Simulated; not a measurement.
Saddle-point search, with input and output: Si2NH8F (part 3 of 3)

Continued. System: Si2NH8F. Method: RKS PBE0-D4/def2-SVP. The run did not end well. The settings of this run were made unusual or wrong on purpose.

Geometry of the input (Å):
```
Si -0.6889  -0.2087  -0.9896
Si 0.6020  -1.3985  0.5858
H  -0.5844  -0.9357  -2.2832
H  -2.0958  -0.2465  -0.5085
N  -0.2006  1.4164  -1.2515
H  0.0840  0.8997  1.9671
F  -0.2054  1.7763  1.8497
H  0.5756  -0.7105  1.9250
H  0.1019  -2.7763  0.8452
H  2.0395  -1.4681  0.2066
H  0.5586  1.6070  -1.8852
H  -0.1864  2.0447  -0.4614
```

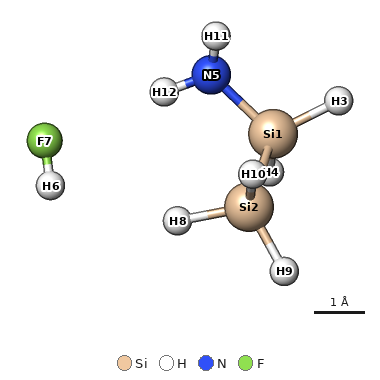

The geometry at step 24 of the log (ball-and-stick view, seen at a tilt; atoms are numbered from 1 in the order of the input).

## Trajectory as extended XYZ, continued
```
12
Properties=species:S:1:pos:R:3:forces:R:3 step=17 energy=-20073.40463
Si   -0.7231   -0.3914   -1.1859   -0.0263   0.0260   0.0516
Si    0.5594   -1.5070    0.4349   -0.0147   0.0114   0.0448
H    -0.6048   -0.9470   -2.5703    0.0655   0.0363   0.0577
H    -2.1478   -0.4994   -0.7414   -0.0277  -0.0084  -0.0265
N    -0.2398    1.2758   -1.1697   -0.0438   0.0649   0.0198
H     0.1125    1.4782    2.5077    0.0184  -0.1359   0.0110
F     0.1575    2.3019    2.0973   -0.0326   0.0295  -0.1732
H     0.3491   -0.6388    1.6495    0.0410  -0.0440   0.0458
H     0.1774   -2.9051    0.8085   -0.0006   0.0006  -0.0066
H     2.0254   -1.4676    0.1340   -0.0049  -0.0017  -0.0116
H     0.5740    1.5630   -1.7025   -0.0014  -0.0317  -0.0069
H    -0.2396    1.7373   -0.2620    0.0271   0.0531  -0.0059
12
Properties=species:S:1:pos:R:3:forces:R:3 step=18 energy=-20073.39287
Si   -0.7252   -0.4010   -1.1965   -0.0247   0.0306   0.0529
Si    0.5566   -1.5136    0.4264   -0.0144   0.0129   0.0456
H    -0.5994   -0.9467   -2.5840    0.0661   0.0340   0.0578
H    -2.1519   -0.5152   -0.7602   -0.0265  -0.0072  -0.0260
N    -0.2444    1.2675   -1.1686   -0.0449   0.0604   0.0209
H     0.1124    1.5186    2.5520    0.0323   0.0859  -0.1004
F     0.1800    2.3338    2.1194   -0.0490  -0.1939  -0.0608
H     0.3425   -0.6400    1.6360    0.0429  -0.0456   0.0492
H     0.1791   -2.9117    0.8051   -0.0018   0.0004  -0.0092
H     2.0226   -1.4707    0.1254   -0.0050  -0.0028  -0.0123
H     0.5711    1.5568   -1.6976   -0.0013  -0.0291  -0.0100
H    -0.2432    1.7222   -0.2574    0.0262   0.0544  -0.0076
12
Properties=species:S:1:pos:R:3:forces:R:3 step=19 energy=-20073.38132
Si   -0.7271   -0.4104   -1.2069   -0.0231   0.0328   0.0553
Si    0.5539   -1.5203    0.4180   -0.0141   0.0152   0.0482
H    -0.5941   -0.9469   -2.5972    0.0664   0.0324   0.0577
H    -2.1558   -0.5305   -0.7786   -0.0255  -0.0058  -0.0257
N    -0.2490    1.2593   -1.1679   -0.0435   0.0582   0.0190
H     0.1120    1.5633    2.5954    0.0103  -0.1237   0.0181
F     0.2016    2.3609    2.1437   -0.0292   0.0160  -0.1766
H     0.3368   -0.6417    1.6231    0.0449  -0.0486   0.0505
H     0.1805   -2.9181    0.8013   -0.0031   0.0001  -0.0120
H     2.0198   -1.4743    0.1165   -0.0049  -0.0040  -0.0132
H     0.5681    1.5508   -1.6936   -0.0031  -0.0275  -0.0119
H    -0.2465    1.7077   -0.2537    0.0248   0.0548  -0.0094
12
Properties=species:S:1:pos:R:3:forces:R:3 step=20 energy=-20073.36983
Si   -0.7288   -0.4195   -1.2169   -0.0217   0.0362   0.0563
Si    0.5514   -1.5270    0.4097   -0.0135   0.0163   0.0487
H    -0.5885   -0.9474   -2.6097    0.0664   0.0300   0.0576
H    -2.1595   -0.5452   -0.7966   -0.0243  -0.0047  -0.0250
N    -0.2535    1.2514   -1.1681   -0.0431   0.0543   0.0173
H     0.1107    1.6051    2.6413    0.0351   0.0823  -0.0995
F     0.2228    2.3912    2.1671   -0.0560  -0.1899  -0.0567
H     0.3321   -0.6443    1.6111    0.0462  -0.0503   0.0531
H     0.1814   -2.9247    0.7970   -0.0042  -0.0003  -0.0144
H     2.0170   -1.4785    0.1072   -0.0049  -0.0050  -0.0136
H     0.5648    1.5449   -1.6909   -0.0041  -0.0255  -0.0138
H    -0.2498    1.6938   -0.2511    0.0240   0.0565  -0.0099
12
Properties=species:S:1:pos:R:3:forces:R:3 step=21 energy=-20073.35870
Si   -0.7305   -0.4284   -1.2267   -0.0203   0.0376   0.0579
Si    0.5491   -1.5337    0.4015   -0.0130   0.0179   0.0506
H    -0.5829   -0.9483   -2.6217    0.0661   0.0283   0.0572
H    -2.1630   -0.5593   -0.8142   -0.0232  -0.0035  -0.0244
N    -0.2579    1.2436   -1.1689   -0.0420   0.0524   0.0157
H     0.1094    1.6511    2.6859    0.0030  -0.1114   0.0245
F     0.2429    2.4172    2.1928   -0.0254   0.0051  -0.1772
H     0.3282   -0.6475    1.5996    0.0474  -0.0524   0.0543
H     0.1821   -2.9313    0.7923   -0.0053  -0.0008  -0.0172
H     2.0144   -1.4833    0.0977   -0.0046  -0.0060  -0.0142
H     0.5613    1.5391   -1.6892   -0.0051  -0.0239  -0.0156
H    -0.2530    1.6805   -0.2492    0.0225   0.0568  -0.0115
12
Properties=species:S:1:pos:R:3:forces:R:3 step=22 energy=-20073.34768
Si   -0.7320   -0.4370   -1.2362   -0.0191   0.0403   0.0584
Si    0.5469   -1.5406    0.3934   -0.0122   0.0187   0.0507
H    -0.5773   -0.9496   -2.6331    0.0656   0.0259   0.0566
H    -2.1663   -0.5730   -0.8313   -0.0221  -0.0026  -0.0236
N    -0.2622    1.2361   -1.1703   -0.0415   0.0488   0.0139
H     0.1072    1.6944    2.7328    0.0381   0.0780  -0.0999
F     0.2628    2.4461    2.2176   -0.0619  -0.1842  -0.0505
H     0.3251   -0.6514    1.5889    0.0481  -0.0529   0.0568
H     0.1825   -2.9380    0.7871   -0.0063  -0.0014  -0.0194
H     2.0119   -1.4885    0.0880   -0.0044  -0.0068  -0.0143
H     0.5577    1.5334   -1.6886   -0.0060  -0.0222  -0.0169
H    -0.2562    1.6678   -0.2483    0.0217   0.0585  -0.0118
12
Properties=species:S:1:pos:R:3:forces:R:3 step=23 energy=-20073.33696
Si   -0.7334   -0.4454   -1.2456   -0.0179   0.0412   0.0596
Si    0.5448   -1.5473    0.3853   -0.0115   0.0198   0.0519
H    -0.5718   -0.9513   -2.6440    0.0650   0.0241   0.0560
H    -2.1693   -0.5862   -0.8480   -0.0211  -0.0017  -0.0229
N    -0.2665    1.2286   -1.1722   -0.0403   0.0473   0.0125
H     0.1053    1.7414    2.7780   -0.0029  -0.1007   0.0282
F     0.2817    2.4710    2.2450   -0.0220  -0.0044  -0.1755
H     0.3226   -0.6558    1.5787    0.0486  -0.0542   0.0579
H     0.1826   -2.9446    0.7815   -0.0073  -0.0020  -0.0217
H     2.0094   -1.4941    0.0783   -0.0041  -0.0075  -0.0145
H     0.5539    1.5278   -1.6887   -0.0068  -0.0208  -0.0185
H    -0.2592    1.6557   -0.2482    0.0202   0.0589  -0.0131
12
Properties=species:S:1:pos:R:3:forces:R:3 step=24 energy=-20073.32635
Si   -0.7347   -0.4537   -1.2547   -0.0168   0.0432   0.0599
Si    0.5429   -1.5542    0.3774   -0.0106   0.0203   0.0519
H    -0.5663   -0.9534   -2.6545    0.0642   0.0220   0.0553
H    -2.1722   -0.5990   -0.8644   -0.0202  -0.0010  -0.0219
N    -0.2707    1.2213   -1.1748   -0.0397   0.0443   0.0109
H     0.1026    1.7859    2.8253    0.0413   0.0732  -0.1008
F     0.3006    2.4986    2.2714   -0.0672  -0.1770  -0.0440
H     0.3206   -0.6607    1.5691    0.0489  -0.0556   0.0592
H     0.1825   -2.9514    0.7754   -0.0081  -0.0026  -0.0235
H     2.0071   -1.5000    0.0684   -0.0039  -0.0081  -0.0144
H     0.5500    1.5223   -1.6898   -0.0075  -0.0193  -0.0193
H    -0.2624    1.6440   -0.2488    0.0195   0.0605  -0.0133
12
Properties=species:S:1:pos:R:3:forces:R:3 step=25 energy=-20073.31617
Si   -0.7359   -0.4618   -1.2637   -0.0158   0.0438   0.0607
Si    0.5411   -1.5611    0.3695   -0.0099   0.0210   0.0527
H    -0.5608   -0.9558   -2.6647    0.0634   0.0205   0.0545
H    -2.1748   -0.6114   -0.8803   -0.0192  -0.0002  -0.0211
N    -0.2748    1.2142   -1.1777   -0.0384   0.0428   0.0097
H     0.1004    1.8340    2.8707   -0.0079  -0.0892   0.0318
F     0.3182    2.5227    2.3004   -0.0188  -0.0124  -0.1734
H     0.3191   -0.6663    1.5599    0.0492  -0.0569   0.0598
H     0.1822   -2.9583    0.7690   -0.0088  -0.0033  -0.0256
H     2.0049   -1.5063    0.0585   -0.0036  -0.0086  -0.0144
H     0.5460    1.5170   -1.6914   -0.0081  -0.0181  -0.0205
H    -0.2654    1.6329   -0.2500    0.0180   0.0608  -0.0143
12
Properties=species:S:1:pos:R:3:forces:R:3 step=26 energy=-20073.30614
Si   -0.7370   -0.4697   -1.2725   -0.0148   0.0456   0.0608
Si    0.5394   -1.5682    0.3616   -0.0090   0.0212   0.0525
H    -0.5554   -0.9585   -2.6744    0.0624   0.0186   0.0536
H    -2.1772   -0.6235   -0.8958   -0.0183   0.0003  -0.0202
N    -0.2789    1.2072   -1.1811   -0.0377   0.0398   0.0085
H     0.0973    1.8799    2.9180    0.0446   0.0687  -0.1016
F     0.3361    2.5495    2.3281   -0.0720  -0.1687  -0.0375
H     0.3179   -0.6725    1.5511    0.0491  -0.0575   0.0610
H     0.1817   -2.9654    0.7620   -0.0095  -0.0040  -0.0274
H     2.0028   -1.5130    0.0485   -0.0034  -0.0091  -0.0141
H     0.5420    1.5118   -1.6938   -0.0087  -0.0168  -0.0210
H    -0.2686    1.6222   -0.2518    0.0172   0.0621  -0.0145
12
Properties=species:S:1:pos:R:3:forces:R:3 step=27 energy=-20073.29650
Si   -0.7380   -0.4775   -1.2811   -0.0139   0.0462   0.0611
Si    0.5379   -1.5754    0.3537   -0.0082   0.0215   0.0529
H    -0.5501   -0.9614   -2.6839    0.0614   0.0173   0.0526
H    -2.1795   -0.6353   -0.9108   -0.0175   0.0008  -0.0193
N    -0.2829    1.2003   -1.1847   -0.0364   0.0382   0.0076
H     0.0950    1.9291    2.9631   -0.0115  -0.0785   0.0338
F     0.3526    2.5732    2.3584   -0.0162  -0.0193  -0.1698
H     0.3171   -0.6793    1.5427    0.0489  -0.0583   0.0615
H     0.1811   -2.9727    0.7546   -0.0101  -0.0048  -0.0292
H     2.0008   -1.5199    0.0385   -0.0031  -0.0095  -0.0140
H     0.5379    1.5067   -1.6965   -0.0091  -0.0158  -0.0219
H    -0.2717    1.6120   -0.2540    0.0157   0.0622  -0.0153
12
Properties=species:S:1:pos:R:3:forces:R:3 step=28 energy=-20073.28702
Si   -0.7389   -0.4852   -1.2896   -0.0129   0.0476   0.0609
Si    0.5364   -1.5827    0.3458   -0.0074   0.0215   0.0525
H    -0.5449   -0.9646   -2.6930    0.0603   0.0157   0.0517
H    -2.1816   -0.6468   -0.9255   -0.0166   0.0012  -0.0184
N    -0.2868    1.1935   -1.1887   -0.0357   0.0353   0.0064
H     0.0918    1.9763    3.0101    0.0481   0.0636  -0.1022
F     0.3696    2.5993    2.3874   -0.0761  -0.1588  -0.0308
H     0.3165   -0.6866    1.5347    0.0486  -0.0591   0.0620
H     0.1803   -2.9802    0.7468   -0.0106  -0.0055  -0.0307
H     1.9989   -1.5272    0.0286   -0.0029  -0.0098  -0.0136
H     0.5337    1.5017   -1.6998   -0.0096  -0.0147  -0.0221
H    -0.2749    1.6022   -0.2567    0.0150   0.0631  -0.0157
12
Properties=species:S:1:pos:R:3:forces:R:3 step=29 energy=-20073.27801
Si   -0.7397   -0.4927   -1.2980   -0.0122   0.0481   0.0610
Si    0.5350   -1.5902    0.3378   -0.0067   0.0215   0.0526
H    -0.5398   -0.9679   -2.7019    0.0591   0.0145   0.0506
H    -2.1835   -0.6581   -0.9398   -0.0158   0.0016  -0.0176
N    -0.2907    1.1868   -1.1929   -0.0344   0.0336   0.0054
H     0.0896    2.0266    3.0546   -0.0144  -0.0681   0.0357
F     0.3850    2.6229    2.4191   -0.0136  -0.0236  -0.1646
H     0.3162   -0.6945    1.5270    0.0482  -0.0601   0.0620
H     0.1794   -2.9879    0.7385   -0.0111  -0.0063  -0.0324
H     1.9972   -1.5347    0.0187   -0.0026  -0.0101  -0.0134
H     0.5296    1.4968   -1.7034   -0.0100  -0.0139  -0.0228
H    -0.2781    1.5928   -0.2598    0.0134   0.0630  -0.0165
12
Properties=species:S:1:pos:R:3:forces:R:3 step=30 energy=-20073.26925
Si   -0.7405   -0.5002   -1.3062   -0.0113   0.0492   0.0605
Si    0.5337   -1.5979    0.3299   -0.0059   0.0213   0.0521
H    -0.5348   -0.9715   -2.7106    0.0578   0.0130   0.0495
H    -2.1852   -0.6691   -0.9537   -0.0150   0.0017  -0.0167
N    -0.2945    1.1803   -1.1973   -0.0336   0.0306   0.0042
H     0.0866    2.0750    3.1010    0.0512   0.0583  -0.1017
F     0.4010    2.6488    2.4494   -0.0790  -0.1465  -0.0232
H     0.3160   -0.7031    1.5197    0.0476  -0.0607   0.0621
H     0.1784   -2.9958    0.7298   -0.0115  -0.0071  -0.0338
H     1.9955   -1.5425    0.0089   -0.0024  -0.0104  -0.0131
H     0.5254    1.4920   -1.7074   -0.0103  -0.0130  -0.0229
H    -0.2815    1.5837   -0.2633    0.0125   0.0636  -0.0169
```

## What the run reported

```tsv
quantity	value
outcome	not converged
wall time	1.7 min (CPU time 6.3 min)
peak memory	0.57 GiB
```

This input holds a deliberate fault: start at a minimum. The run did not converge: “the saddle search did not converge after 30 steps: max|allowed force component| = 1.47e-1 eV/Å (threshold 5.0e-2). At the last step the curvature along the mode is +0.063 eV/Å² (extrapolated from the last rotation, not read by a force call), not resolved as negative, so the search is still climbing. That curvature's residual is 3.07e-1 eV/Å² …” Its last values aren't those of a finished run.
